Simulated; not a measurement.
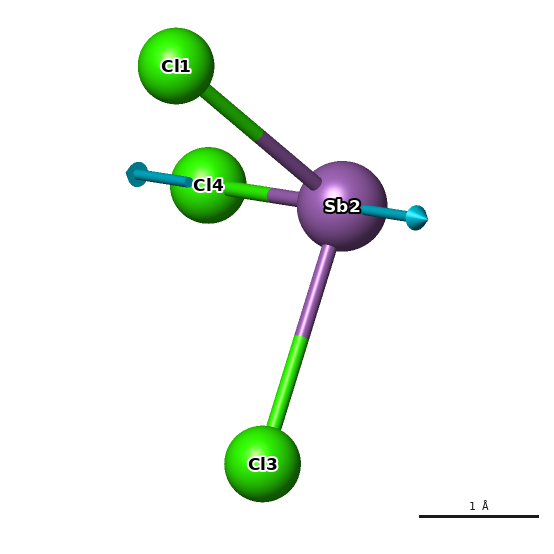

Arrows show the forces on the atoms, 0.1 Å of arrow for 1 eV/Å; forces under a tenth of the largest aren't drawn. Level of theory: PBE0-D4/def2-TZVP.

Question: Along which bond is the force strongest?

Answer: Sb2–Cl4, now 2.007 Å: the forces push its atoms apart, so a first step downhill lengthens it.

List the force components in the frame of the picture (x right, y up, z towards the viewer), in eV/Å.

```json
{"atom": "Cl1", "Fx": "0.00", "Fy": "0.00", "Fz": "0.00"}
{"atom": "Sb2", "Fx": "5.34", "Fy": "−0.83", "Fz": "7.80"}
{"atom": "Cl3", "Fx": "0.00", "Fy": "0.00", "Fz": "0.00"}
{"atom": "Cl4", "Fx": "−5.34", "Fy": "0.83", "Fz": "−7.80"}
```

The run behind this (4 atoms in its input) needed 10 s on 4 threads (processor not recorded). The program was a development build.
